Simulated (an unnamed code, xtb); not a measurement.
## Ligand exchange: NaBr + SiH2(SiH3)Cl → NaCl + SiH2(SiH3)Br

Species: NaBr, singlet; SiH2(SiH3)Cl, singlet; NaCl, singlet; SiH2(SiH3)Br, singlet. The partners trade Br for Cl: Na–Br and Si–Cl bonds give way to Na–Cl and Si–Br.

Shapes, held fixed at every level: PBE0-D4/def2-TZVP. Programs: unnamed code, xtb 6.7.1. The zero-point and thermal change to 298 K, harmonic and unscaled (PBE0-D4/def2-TZVP), is -0.6 kJ/mol.

| level | kind | ΔH(298 K) (kJ/mol) | less CCSD(T)/def2-TZVPP | core time (sum over the molecules) |
| --- | --- | --- | --- | --- |
| GFN2-xTB | semi-empirical | +36.7 | +14.6 | – |
| SPW92/def2-TZVPP | LDA | +20.9 | -1.2 | 7.3 s |
| PBE0-D4/def2-TZVPP | global hybrid | +21.8 | -0.3 | 15 s |
| wB97M-V/def2-TZVPP | range-separated hybrid | +22.9 | +0.8 | 55 s |
| wB97X-V/def2-TZVPP | range-separated hybrid | +22.7 | +0.6 | 42 s |
| MP2/def2-TZVPP | perturbation theory | +21.2 | -0.9 | – |
| CCSD(T)/def2-SVP | coupled cluster or CI | +27.4 | +5.3 | 14 s |
| CCSD(T)/def2-TZVPP | coupled cluster or CI | +22.1 | 0.0 | 4 min |

The highest level, CCSD(T)/def2-TZVPP, gives ΔH(298 K) = +22.1 kJ/mol; the levels span +20.9 to +36.7. The column of differences is taken from that level and isn't an error. No measured value is set beside it here. Relativity is left out for Br. Outer-core shells of Br, Na are correlated, in sets that cover them unevenly. Core time is wall time times threads, on shared x86 and Arm servers, and rough.

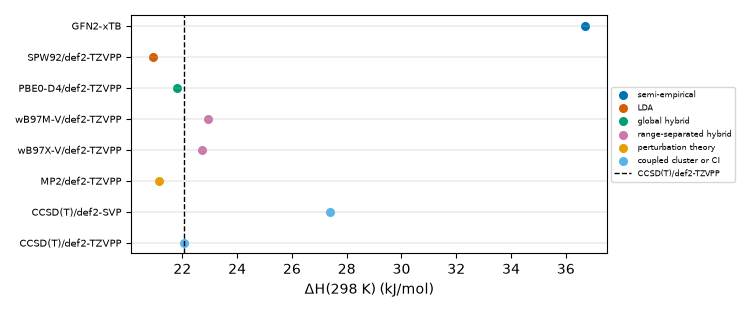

The values of the table, level by level.

Time and hardware: on various AMD EPYC and Intel Xeon processors (where recorded), PBE0-D4/def2-TZVP vibrational analysis in the unnamed code (4 runs, 2 to 8 atoms), 4.3 s to 2.9 min each on 2 threads. Some hosts were shared with other jobs. The unnamed code was a development build.
